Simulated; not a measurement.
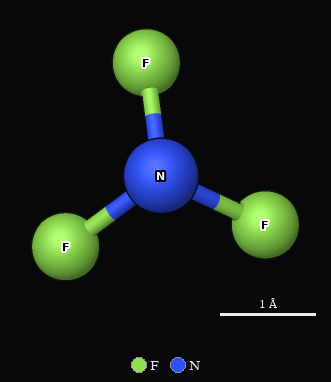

**Figure 1.** The input geometry (ball-and-stick view, seen on its broad side).

## Geometry relaxation, with input and output: NF3

The run: geometry relaxation of NF3, SMILES FN(F)F. Method and program: CCSD(T)/cc-pVDZ, RHF.

The geometry comes from this level: PBE0-D4/def2-TZVP.

### The input
```yaml
crystal:
  periodic: [false, false, false]
  atoms:
    - {symbol: F, position_ang: [0.614010, 0.000340, 1.066930]}
    - {symbol: N, position_ang: [0.353420, -0.074150, -0.266250]}
    - {symbol: F, position_ang: [-0.636280, -1.006490, -0.312240]}
    - {symbol: F, position_ang: [-0.331150, 1.080310, -0.488440]}
basis:
  gaussian:
    orbitals: cc-pVDZ
correlation:
  method: ccsd_t
accuracy: high
scf:
  omitted_lower_state_checks: [cluster_reference]
relax:
  f_tol: 0.002
output:
  orbitals: {seedname: orbitals}
```

Launched with:
```bash
dft run run.yaml --threads 1 --pin off --max-ram 3480MiB --events-out events.jsonl --progress --plain --runs-dir runs
```

### What the program printed
```
The last accepted step is kept in runs//last_step.txt (removed where the run ends without a failure and the disk answers)
Functional definition: HF
  name "HF"
  exchange = exact_x
  correlation = 0
these checks for a lower state are left out or cut short: cluster_reference
1216 factors; integrals over basis functions are off by at most 1.9e-9 eV
mean field evaluation 1: about -9588.5173 eV, gradient 5.0e1 eV
mean field evaluation 2: about -9588.7124 eV, gradient 5.0e1 eV
mean field evaluation 4: about -9593.3840 eV, gradient 3.9e0 eV
mean field evaluation 8: about -9593.4921 eV, gradient 4.0e-1 eV
mean field evaluation 16: about -9593.4935 eV, gradient 1.3e-8 eV
mean field -9593.49350206 eV, -352.5543834972 hartree, gradient 1.4e-8 eV, S^2 0.000000; 0 other end points of the search recorded, 0 dependent functions left out
4 core orbitals not correlated: weight in the atoms' cores, before any rotation towards them, 1.000 or more for the frozen orbitals, at most 0.000 for the correlated occupied ones
reference -9593.49350206 eV, -352.5543834972 hartree; 13, 13 occupied and 39, 39 virtual orbitals, 1216 factors
second order -20.01388144 eV of doubles, -0.00000000 eV of singles
cycle   1  -19.71613054 eV  change    3.0e-1 eV  update   1.0e-1
cycle   2  -20.19383540 eV  change   -4.8e-1 eV  update   3.3e-2
cycle   3  -20.34168165 eV  change   -1.5e-1 eV  update   1.8e-2
cycle   4  -20.32849664 eV  change    1.3e-2 eV  update   5.2e-3
cycle   5  -20.32841232 eV  change    8.4e-5 eV  update   2.9e-3
cycle   6  -20.33032242 eV  change   -1.9e-3 eV  update   7.3e-4
cycle   7  -20.32956316 eV  change    7.6e-4 eV  update   3.0e-4
cycle   8  -20.32945569 eV  change    1.1e-4 eV  update   7.7e-5
cycle   9  -20.32950239 eV  change   -4.7e-5 eV  update   3.9e-5
cycle  10  -20.32951109 eV  change   -8.7e-6 eV  update   1.4e-5
cycle  11  -20.32952216 eV  change   -1.1e-5 eV  update   5.7e-6
cycle  12  -20.32952615 eV  change   -4.0e-6 eV  update   1.6e-6
cycle  13  -20.32952429 eV  change    1.9e-6 eV  update   6.1e-7
cycle  14  -20.32952461 eV  change   -3.3e-7 eV  update   2.6e-7
cycle  15  -20.32952465 eV  change   -3.3e-8 eV  update   9.0e-8
cycle  16  -20.32952461 eV  change    3.8e-8 eV  update   4.0e-8
cycle  17  -20.32952458 eV  change    3.1e-8 eV  update   2.4e-8
cycle  18  -20.32952320 eV  change    1.4e-6 eV  update   1.8e-7
cycle  19  -20.32952317 eV  change    2.1e-8 eV  update   5.8e-8
cycle  20  -20.32952305 eV  change    1.3e-7 eV  update   2.5e-8
cycle  21  -20.32952303 eV  change    1.7e-8 eV  update   8.2e-9
cycle  22  -20.32952303 eV  change  -5.8e-10 eV  update   2.6e-9
perturbative correction -0.49864243 eV, -0.0183247713 hartree
the calculation of the forces begins
relax step   1: F+E_penalty+E_count = -9614.32166752 eV  Δ(F+E_penalty+E_count) = +0.000e0 eV  max|allowed force component| = 8.393e-1 eV/Å  Δτ_max = 0.0000 Å  (63 SCF iters, accepted)
these checks for a lower state are left out or cut short: starts, cluster_reference, orbital_swaps, neighbouring_geometries, increment
1216 factors; integrals over basis functions are off by at most 1.9e-9 eV
mean field -9593.43100987 eV, -352.5520869518 hartree, gradient 3.4e-8 eV, S^2 0.000000; 0 other end points of the search recorded, 0 dependent functions left out
4 core orbitals not correlated: weight in the atoms' cores, before any rotation towards them, 1.000 or more for the frozen orbitals, at most 0.000 for the correlated occupied ones
reference -9593.43100987 eV, -352.5520869518 hartree; 13, 13 occupied and 39, 39 virtual orbitals, 1216 factors
second order -20.09036198 eV of doubles, -0.00000000 eV of singles
cycle   1  -19.76919457 eV  change    3.2e-1 eV  update   1.0e-1
cycle   2  -20.25879941 eV  change   -4.9e-1 eV  update   3.4e-2
cycle   3  -20.41291477 eV  change   -1.5e-1 eV  update   1.8e-2
cycle   4  -20.39944626 eV  change    1.3e-2 eV  update   5.5e-3
cycle   5  -20.39940963 eV  change    3.7e-5 eV  update   3.1e-3
cycle   6  -20.40152075 eV  change   -2.1e-3 eV  update   8.0e-4
cycle   7  -20.40069112 eV  change    8.3e-4 eV  update   3.3e-4
cycle   8  -20.40056726 eV  change    1.2e-4 eV  update   8.6e-5
cycle   9  -20.40061982 eV  change   -5.3e-5 eV  update   4.4e-5
cycle  10  -20.40063060 eV  change   -1.1e-5 eV  update   1.6e-5
cycle  11  -20.40064131 eV  change   -1.1e-5 eV  update   6.5e-6
cycle  12  -20.40064702 eV  change   -5.7e-6 eV  update   1.9e-6
cycle  13  -20.40064466 eV  change    2.4e-6 eV  update   7.4e-7
cycle  14  -20.40064505 eV  change   -3.9e-7 eV  update   3.1e-7
cycle  15  -20.40064506 eV  change   -1.9e-8 eV  update   1.1e-7
cycle  16  -20.40064497 eV  change    9.1e-8 eV  update   4.3e-8
cycle  17  -20.40064496 eV  change    1.5e-8 eV  update   2.7e-8
cycle  18  -20.40064389 eV  change    1.1e-6 eV  update   1.7e-7
cycle  19  -20.40064384 eV  change    4.9e-8 eV  update   5.2e-8
cycle  20  -20.40064374 eV  change    1.0e-7 eV  update   2.2e-8
cycle  21  -20.40064373 eV  change    9.3e-9 eV  update   6.9e-9
cycle  22  -20.40064373 eV  change   -3.1e-9 eV  update   2.4e-9
cycle  23  -20.40064373 eV  change   -2.0e-9 eV  update  8.4e-10
perturbative correction -0.51106779 eV, -0.0187813950 hartree
the calculation of the forces begins
mean field evaluation 32: about -9593.4310 eV, gradient 3.4e-8 eV
relax step   2: F+E_penalty+E_count = -9614.34272140 eV  Δ(F+E_penalty+E_count) = -2.105e-2 eV  max|allowed force component| = 4.385e-1 eV/Å  Δτ_max = 0.0095 Å  (63 SCF iters, accepted)
these checks for a lower state are left out or cut short: starts, cluster_reference, orbital_swaps, neighbouring_geometries, increment
1216 factors; integrals over basis functions are off by at most 2.0e-9 eV
mean field -9593.33836167 eV, -352.5486821932 hartree, gradient 2.1e-8 eV, S^2 0.000000; 0 other end points of the search recorded, 0 dependent functions left out
4 core orbitals not correlated: weight in the atoms' cores, before any rotation towards them, 1.000 or more for the frozen orbitals, at most 0.000 for the correlated occupied ones
reference -9593.33836167 eV, -352.5486821932 hartree; 13, 13 occupied and 39, 39 virtual orbitals, 1216 factors
second order -20.18258198 eV of doubles, -0.00000000 eV of singles
cycle   1  -19.83292459 eV  change    3.5e-1 eV  update   1.1e-1
cycle   2  -20.33706301 eV  change   -5.0e-1 eV  update   3.5e-2
cycle   3  -20.49895405 eV  change   -1.6e-1 eV  update   1.9e-2
cycle   4  -20.48512428 eV  change    1.4e-2 eV  update   5.7e-3
cycle   5  -20.48516256 eV  change   -3.8e-5 eV  update   3.3e-3
cycle   6  -20.48750567 eV  change   -2.3e-3 eV  update   8.8e-4
cycle   7  -20.48659234 eV  change    9.1e-4 eV  update   3.6e-4
cycle   8  -20.48644558 eV  change    1.5e-4 eV  update   9.4e-5
cycle   9  -20.48650188 eV  change   -5.6e-5 eV  update   4.9e-5
cycle  10  -20.48651576 eV  change   -1.4e-5 eV  update   1.8e-5
cycle  11  -20.48652491 eV  change   -9.1e-6 eV  update   7.6e-6
cycle  12  -20.48653241 eV  change   -7.5e-6 eV  update   2.3e-6
cycle  13  -20.48652957 eV  change    2.8e-6 eV  update   9.1e-7
cycle  14  -20.48653042 eV  change   -8.4e-7 eV  update   3.9e-7
cycle  15  -20.48653044 eV  change   -2.2e-8 eV  update   1.3e-7
cycle  16  -20.48653032 eV  change    1.2e-7 eV  update   4.9e-8
cycle  17  -20.48653031 eV  change    1.5e-8 eV  update   2.9e-8
cycle  18  -20.48652893 eV  change    1.4e-6 eV  update   1.6e-7
cycle  19  -20.48652892 eV  change    1.5e-8 eV  update   4.9e-8
cycle  20  -20.48652882 eV  change    1.0e-7 eV  update   2.1e-8
cycle  21  -20.48652879 eV  change    2.3e-8 eV  update   6.4e-9
cycle  22  -20.48652879 eV  change    3.7e-9 eV  update   2.2e-9
cycle  23  -20.48652879 eV  change   -1.6e-9 eV  update  9.3e-10
perturbative correction -0.52628081 eV, -0.0193404629 hartree
the calculation of the forces begins
relax step   3: F+E_penalty+E_count = -9614.35117127 eV  Δ(F+E_penalty+E_count) = -8.450e-3 eV  max|allowed force component| = 4.464e-2 eV/Å  Δτ_max = 0.0097 Å  (65 SCF iters, accepted)
these checks for a lower state are left out or cut short: starts, cluster_reference, orbital_swaps, neighbouring_geometries, increment
1216 factors; integrals over basis functions are off by at most 2.0e-9 eV
mean field -9593.33855123 eV, -352.5486891593 hartree, gradient 2.1e-8 eV, S^2 0.000000; 0 other end points of the search recorded, 0 dependent functions left out
4 core orbitals not correlated: weight in the atoms' cores, before any rotation towards them, 1.000 or more for the frozen orbitals, at most 0.000 for the correlated occupied ones
reference -9593.33855123 eV, -352.5486891593 hartree; 13, 13 occupied and 39, 39 virtual orbitals, 1216 factors
second order -20.18245398 eV of doubles, -0.00000000 eV of singles
cycle   1  -19.83267613 eV  change    3.5e-1 eV  update   1.1e-1
cycle   2  -20.33685382 eV  change   -5.0e-1 eV  update   3.5e-2
cycle   3  -20.49874920 eV  change   -1.6e-1 eV  update   1.9e-2
cycle   4  -20.48494293 eV  change    1.4e-2 eV  update   5.8e-3
cycle   5  -20.48497735 eV  change   -3.4e-5 eV  update   3.3e-3
cycle   6  -20.48733554 eV  change   -2.4e-3 eV  update   8.8e-4
cycle   7  -20.48641923 eV  change    9.2e-4 eV  update   3.6e-4
cycle   8  -20.48627236 eV  change    1.5e-4 eV  update   9.5e-5
cycle   9  -20.48633087 eV  change   -5.9e-5 eV  update   5.0e-5
cycle  10  -20.48634522 eV  change   -1.4e-5 eV  update   1.8e-5
cycle  11  -20.48635571 eV  change   -1.0e-5 eV  update   7.7e-6
cycle  12  -20.48636221 eV  change   -6.5e-6 eV  update   2.3e-6
cycle  13  -20.48635952 eV  change    2.7e-6 eV  update   9.2e-7
cycle  14  -20.48636036 eV  change   -8.4e-7 eV  update   4.1e-7
cycle  15  -20.48636036 eV  change    1.1e-9 eV  update   1.3e-7
cycle  16  -20.48636027 eV  change    8.9e-8 eV  update   5.2e-8
cycle  17  -20.48636027 eV  change    3.1e-9 eV  update   3.1e-8
cycle  18  -20.48635852 eV  change    1.7e-6 eV  update   1.9e-7
cycle  19  -20.48635853 eV  change   -1.2e-9 eV  update   5.8e-8
cycle  20  -20.48635838 eV  change    1.5e-7 eV  update   2.3e-8
cycle  21  -20.48635835 eV  change    2.3e-8 eV  update   6.8e-9
cycle  22  -20.48635835 eV  change   -1.3e-9 eV  update   2.2e-9
perturbative correction -0.52632150 eV, -0.0193419582 hartree
the calculation of the forces begins
relax step   4: F+E_penalty+E_count = -9614.35123108 eV  Δ(F+E_penalty+E_count) = -5.981e-5 eV  max|allowed force component| = 1.375e-2 eV/Å  Δτ_max = 0.0018 Å  (66 SCF iters, accepted)
these checks for a lower state are left out or cut short: starts, cluster_reference, orbital_swaps, neighbouring_geometries, increment
1216 factors; integrals over basis functions are off by at most 2.0e-9 eV
mean field evaluation 64: about -9593.3388 eV, gradient 7.3e-8 eV
mean field -9593.33877093 eV, -352.5486972331 hartree, gradient 2.1e-8 eV, S^2 0.000000; 0 other end points of the search recorded, 0 dependent functions left out
4 core orbitals not correlated: weight in the atoms' cores, before any rotation towards them, 1.000 or more for the frozen orbitals, at most 0.000 for the correlated occupied ones
reference -9593.33877093 eV, -352.5486972331 hartree; 13, 13 occupied and 39, 39 virtual orbitals, 1216 factors
second order -20.18226400 eV of doubles, -0.00000000 eV of singles
cycle   1  -19.83258562 eV  change    3.5e-1 eV  update   1.1e-1
cycle   2  -20.33671804 eV  change   -5.0e-1 eV  update   3.5e-2
cycle   3  -20.49859390 eV  change   -1.6e-1 eV  update   1.9e-2
cycle   4  -20.48478233 eV  change    1.4e-2 eV  update   5.8e-3
cycle   5  -20.48481747 eV  change   -3.5e-5 eV  update   3.3e-3
cycle   6  -20.48717099 eV  change   -2.4e-3 eV  update   8.8e-4
cycle   7  -20.48625475 eV  change    9.2e-4 eV  update   3.6e-4
cycle   8  -20.48610833 eV  change    1.5e-4 eV  update   9.5e-5
cycle   9  -20.48616664 eV  change   -5.8e-5 eV  update   4.9e-5
cycle  10  -20.48618068 eV  change   -1.4e-5 eV  update   1.8e-5
cycle  11  -20.48619075 eV  change   -1.0e-5 eV  update   7.7e-6
cycle  12  -20.48619717 eV  change   -6.4e-6 eV  update   2.3e-6
cycle  13  -20.48619474 eV  change    2.4e-6 eV  update   9.1e-7
cycle  14  -20.48619554 eV  change   -8.0e-7 eV  update   4.0e-7
cycle  15  -20.48619544 eV  change    1.0e-7 eV  update   1.3e-7
cycle  16  -20.48619538 eV  change    6.5e-8 eV  update   5.1e-8
cycle  17  -20.48619541 eV  change   -3.7e-8 eV  update   3.0e-8
cycle  18  -20.48619420 eV  change    1.2e-6 eV  update   1.6e-7
cycle  19  -20.48619420 eV  change   -4.0e-9 eV  update   4.6e-8
cycle  20  -20.48619408 eV  change    1.2e-7 eV  update   2.1e-8
cycle  21  -20.48619406 eV  change    1.8e-8 eV  update   5.5e-9
cycle  22  -20.48619406 eV  change    1.5e-9 eV  update   2.2e-9
perturbative correction -0.52627390 eV, -0.0193402090 hartree
the calculation of the forces begins
relax step   5: F+E_penalty+E_count = -9614.35123889 eV  Δ(F+E_penalty+E_count) = -7.809e-6 eV  max|allowed force component| = 5.218e-5 eV/Å  Δτ_max = 0.0004 Å  (66 SCF iters, accepted)
these checks for a lower state are left out or cut short: cluster_reference
1216 factors; integrals over basis functions are off by at most 2.0e-9 eV
mean field evaluation 96: about -9593.3388 eV, gradient 1.6e-8 eV
mean field -9593.33877093 eV, -352.5486972331 hartree, gradient 2.1e-8 eV, S^2 0.000000; 1 other end points of the search recorded, 0 dependent functions left out
4 core orbitals not correlated: weight in the atoms' cores, before any rotation towards them, 1.000 or more for the frozen orbitals, at most 0.000 for the correlated occupied ones
reference -9593.33877093 eV, -352.5486972331 hartree; 13, 13 occupied and 39, 39 virtual orbitals, 1216 factors
second order -20.18226400 eV of doubles, -0.00000000 eV of singles
cycle   1  -19.83258567 eV  change    3.5e-1 eV  update   1.1e-1
cycle   2  -20.33671805 eV  change   -5.0e-1 eV  update   3.5e-2
cycle   3  -20.49859388 eV  change   -1.6e-1 eV  update   1.9e-2
cycle   4  -20.48478230 eV  change    1.4e-2 eV  update   5.8e-3
cycle   5  -20.48481756 eV  change   -3.5e-5 eV  update   3.3e-3
cycle   6  -20.48717100 eV  change   -2.4e-3 eV  update   8.8e-4
cycle   7  -20.48625469 eV  change    9.2e-4 eV  update   3.6e-4
cycle   8  -20.48610828 eV  change    1.5e-4 eV  update   9.5e-5
cycle   9  -20.48616667 eV  change   -5.8e-5 eV  update   4.9e-5
cycle  10  -20.48618069 eV  change   -1.4e-5 eV  update   1.8e-5
cycle  11  -20.48619070 eV  change   -1.0e-5 eV  update   7.7e-6
cycle  12  -20.48619723 eV  change   -6.5e-6 eV  update   2.3e-6
cycle  13  -20.48619478 eV  change    2.4e-6 eV  update   9.1e-7
cycle  14  -20.48619557 eV  change   -7.8e-7 eV  update   4.0e-7
cycle  15  -20.48619549 eV  change    7.9e-8 eV  update   1.4e-7
cycle  16  -20.48619546 eV  change    2.5e-8 eV  update   5.1e-8
cycle  17  -20.48619546 eV  change  -5.3e-10 eV  update   3.0e-8
cycle  18  -20.48619420 eV  change    1.3e-6 eV  update   1.6e-7
cycle  19  -20.48619421 eV  change   -7.3e-9 eV  update   4.7e-8
cycle  20  -20.48619408 eV  change    1.2e-7 eV  update   2.1e-8
cycle  21  -20.48619406 eV  change    1.8e-8 eV  update   5.3e-9
cycle  22  -20.48619406 eV  change    1.7e-9 eV  update   2.2e-9
```

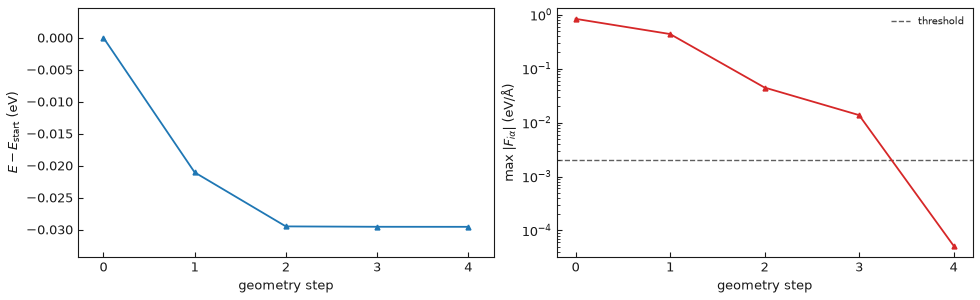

**Figure 2.** Progress of the relaxation, step by step (the first geometry is step 0 here and step 1 in the log).

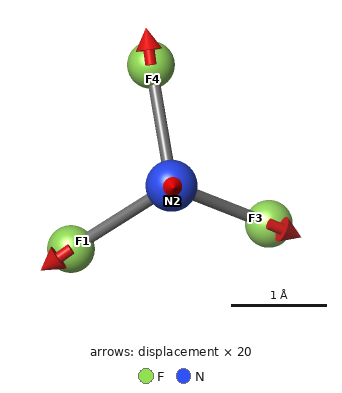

**Figure 3.** The starting structure with the displacements as red arrows, magnified 20 times (ball-and-stick view, seen at a tilt). The two geometries are laid on each other by the best rigid fit. The energy falls by 0.030 eV in 4 geometry steps. Largest force component: 0.84 eV/Å at the start, under 0.0001 eV/Å at the end. The largest moves after the best rigid fit, 0.020 Å, are those of F1, F3 and F4. By element the largest moves are F 0.020 Å, N 0.010 Å. Distances before and after: F1–N2 1.360 → 1.384 Å. (Atoms are counted from 1 in the order of the input.)

```
perturbative correction -0.52627390 eV, -0.0193402090 hartree
the calculation of the forces begins
Total energy: -9614.35123889 eV, -353.3208911878 hartree
Atom 0 at     0.622937     0.000513     1.084612 Å, force    -0.000000    -0.000002    -0.000037 eV/Å
Atom 1 at     0.361661    -0.075884    -0.272464 Å, force    -0.000052     0.000005     0.000041 eV/Å
Atom 2 at    -0.647290    -1.022368    -0.316557 Å, force     0.000032     0.000024    -0.000004 eV/Å
Atom 3 at    -0.337308     1.097749    -0.495591 Å, force     0.000020    -0.000027     0.000001 eV/Å
Dipole moment:     0.039932    -0.008379    -0.030084 e Å
Checks for a lower state left out: cluster_reference
```

### Trajectory as extended XYZ (Å, eV, eV/Å), 5 frames, from step=1 to step=5
```
4
Properties=species:S:1:pos:R:3:forces:R:3 step=1 energy=-9614.32167
F     0.6140    0.0003    1.0669    0.2212   0.0383   0.8393
N     0.3534   -0.0741   -0.2662    0.7799  -0.1641  -0.5877
F    -0.6363   -1.0065   -0.3122   -0.6006  -0.6234  -0.0676
F    -0.3311    1.0803   -0.4884   -0.4005   0.7493  -0.1839
4
Properties=species:S:1:pos:R:3:forces:R:3 step=2 energy=-9614.34272
F     0.6186    0.0004    1.0752    0.0993   0.0224   0.4384
N     0.3565   -0.0748   -0.2686    0.4385  -0.0924  -0.3304
F    -0.6413   -1.0142   -0.3145   -0.3199  -0.3151  -0.0244
F    -0.3338    1.0886   -0.4921   -0.2179   0.3851  -0.0836
4
Properties=species:S:1:pos:R:3:forces:R:3 step=3 energy=-9614.35117
F     0.6221    0.0006    1.0843    0.0236  -0.0034   0.0004
N     0.3627   -0.0761   -0.2733   -0.0446   0.0093   0.0336
F    -0.6473   -1.0216   -0.3160    0.0087  -0.0154  -0.0160
F    -0.3375    1.0972   -0.4950    0.0123   0.0095  -0.0181
4
Properties=species:S:1:pos:R:3:forces:R:3 step=4 energy=-9614.35123
F     0.6232    0.0005    1.0848   -0.0083   0.0011  -0.0015
N     0.3613   -0.0758   -0.2722    0.0138  -0.0029  -0.0104
F    -0.6473   -1.0226   -0.3167   -0.0019   0.0062   0.0055
F    -0.3372    1.0980   -0.4958   -0.0035  -0.0044   0.0064
4
Properties=species:S:1:pos:R:3:forces:R:3 step=5 energy=-9614.35124
F     0.6229    0.0005    1.0846    0.0000   0.0000   0.0000
N     0.3617   -0.0759   -0.2725   -0.0001   0.0000   0.0000
F    -0.6473   -1.0224   -0.3166    0.0000   0.0000   0.0000
F    -0.3373    1.0977   -0.4956    0.0000   0.0000   0.0000
```

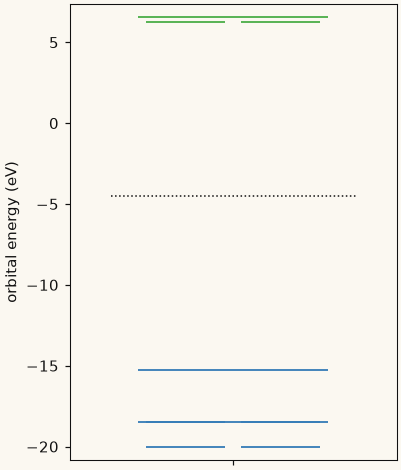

**Figure 4.** Orbital energies near the frontier (SCF reference); the dotted line parts filled from empty levels, and levels within 0.02 eV of each other stand side by side. Highest filled −15.24 eV, lowest empty 6.24 eV, 21.48 eV apart.

### Summary

```csv
quantity,value
outcome,converged
total energy,−353.320891 hartree
SCF energy,−352.548697 hartree
MP2 energy,−353.290382 hartree
CCSD energy,−353.301551 hartree
correlation energy,−0.772194 hartree
(T) correction,−0.019340 hartree
basis functions,56
largest force,0.000 eV/Å
T1 diagnostic,0.015
SCF solution under orbital rotations,stable
HOMO of the SCF reference,−15.24 eV
LUMO of the SCF reference,6.24 eV
hardware,"1 thread of Arm Neoverse V1, 24 GiB of memory available, shared host"
wall time,1.8 min
peak memory,0.29 GiB
```
